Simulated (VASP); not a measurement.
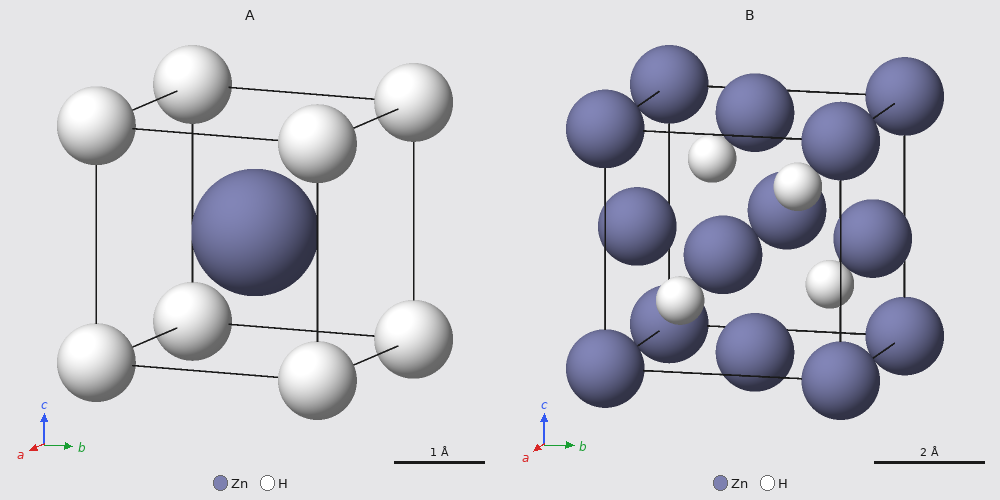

Two structures of ZnH, each relaxed (cell and atoms) at zero pressure; conventional cells in solid outline, small ones repeated, each panel with its own scale. Alike in all runs: VASP 6.6.1; functional PBE; VASP's PAW PBE potentials, release 64 (Zn, H); cutoff 600 eV; occupations gaussian, width 0.05 eV; no spin polarisation; no spin-orbit coupling.

Name the structure in each panel.

Answer. A: caesium chloride (CsCl, B2) type, Pm-3m; B: zinc blende type, F-43m.

Which of these is lowest in energy, and how far above it do the others lie?

Answer. B, then A (+184 meV/atom), static energies at zero smearing.

Could pressure favour another of these structures?

Answer. A is denser (9.9 against 11.0 Å³/atom), so pressure favours it. Setting PΔV equal to ΔE at fixed volumes gives a first estimate of 28 GPa for the crossing; compression of both forms, other phases and heat would move it.

Collect the results in a table.

Answer.
| panel | space group | E − E(lowest) (meV/atom) | volume (Å³/atom) |
| --- | --- | --- | --- |
| B | F-43m | 0 | 11.0 |
| A | Pm-3m | 184 | 9.9 |

The starts are database entries or structure types tried for this composition, and the most stable form need not be among them.

Run times: of two timed runs behind this (PBE cell relaxation; inputs of 2 atoms), the shorter took 38 s of wall time and the longer 79 s, on one MPI rank of AMD EPYC 7R43 (Zen 3) or Intel Xeon 6975P-C (Granite Rapids). Launch command: `mpirun -np 1 vasp_std > vasp.out`. The hosts were shared with other jobs.
